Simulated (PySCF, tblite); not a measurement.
# C5H9Cl3OSi: geometry, infrared bands and NMR shifts

Aim: predict the infrared bands and NMR shifts of C5H9Cl3OSi (`C[C@H](Cl)/C(=C\O[SiH3])C(Cl)Cl`).

Computed with tblite 0.8.0 and PySCF 2.14.0, with density-fitted response routines of our own, on a single molecule in the gas phase. Atoms are numbered from 0 throughout.

## 1. The molecule as given

19 atoms, charge 0, multiplicity 1; geometry from: force field or distance geometry start.

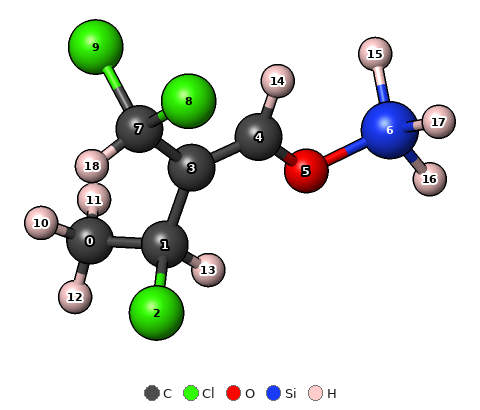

As it starts; carbon dark grey, chlorine green, oxygen red, silicon blue, hydrogen pink, atoms numbered.

## 2. Geometry optimisation with GFN2-xTB

The job: settings as JSON, then the geometry in Å.

```
{"job": {"kind": "relax", "xc": "GFN2-xTB", "basis": "xTB"}, "charge": 0, "multiplicity": 1}
C     -1.682400    -1.897000    -0.014900
C     -0.832800    -0.939300     0.801400
Cl    -1.596800    -0.638900     2.397900
C     -0.543200     0.376300     0.103600
C      0.715000     0.736400    -0.196000
O      1.807800    -0.036000     0.078500
Si     3.351300     0.489100    -0.296900
C     -1.732700     1.233400    -0.222700
Cl    -1.535000     2.898600     0.357500
Cl    -2.012200     1.229700    -1.986600
H     -2.698100    -1.497500    -0.195800
H     -1.231800    -2.095800    -0.985300
H     -1.810500    -2.854400     0.508900
H      0.105400    -1.470500     1.050200
H      0.926200     1.682100    -0.711400
H      3.447900     0.723800    -1.743100
H      4.338900    -0.542900     0.112100
H      3.634600     1.750300     0.420500
H     -2.661500     0.861900     0.232500
```

Command:

```console
$ OMP_NUM_THREADS=1 python probes_run.py task.json out
```

This one command runs all jobs of the session in turn.

**Question.** This job is followed by: GFN2-xTB harmonic vibrations, gas phase; GIAO PBE0/pcSseg-1 NMR shielding, non-relativistic, gas phase. What will the session give for the following? strongest single infrared mode (GFN2-xTB); zero-point energy (GFN2-xTB); ¹³C shifts against TMS (PBE0/pcSseg-1); ¹H shifts against TMS (PBE0/pcSseg-1, means over atoms taken as alike); ³⁵Cl shifts against HCl (PBE0/pcSseg-1); ¹⁷O shifts against H2O (PBE0/pcSseg-1); ²⁹Si shifts against TMS (PBE0/pcSseg-1).

The runs gave:

```
                                                              quantity                               value
                             strongest single infrared mode (GFN2-xTB)                820 cm⁻¹, 430 km/mol
                                          zero-point energy (GFN2-xTB)                       78.4 kcal/mol
                                ¹³C shifts against TMS (PBE0/pcSseg-1)  153.9, 136.1, 80.3, 57.4, 27.9 ppm
¹H shifts against TMS (PBE0/pcSseg-1, means over atoms taken as alike)    7.35, 6.66, 5.47, 5.10, 1.58 ppm
                               ³⁵Cl shifts against HCl (PBE0/pcSseg-1)                   369, 308, 182 ppm
                                ¹⁷O shifts against H2O (PBE0/pcSseg-1)                            98.5 ppm
                               ²⁹Si shifts against TMS (PBE0/pcSseg-1)                           -30.7 ppm
```

Over 80 steps the energy fell by 0.209 eV; of the close pairs, C4–O5 changed most, 1.366 to 1.331 Å. All 51 modes are real, so the xTB geometry is a minimum. The strongest single mode, at 820 cm⁻¹, has its largest shares on Si6, O5, H15 and H17 (the list is cut at 4 atoms). Unscaled tight-binding wavenumbers are off by several per cent, some by more. Its intensities can rank the bands wrongly. C7 stands next to heavy halogen, whose spin-orbit shielding this run leaves out, so the computed shift lies too far downfield, most of all for carbon beside Br or I. C4 (alkene carbon bearing oxygen) lies farthest downfield among carbon, at 153.9 ppm; an sp2 carbon further deshielded by the attached heteroatom. The most deshielded hydrogen is H14 (hydrogen on an alkene carbon bearing oxygen), at 7.35 ppm: olefinic region.

Wall-clock, with 19 atoms in the input: PBE0/pcSseg-1 NMR shielding in PySCF, 70 s, on one thread of Arm Neoverse V1. The hosts were shared with other jobs.
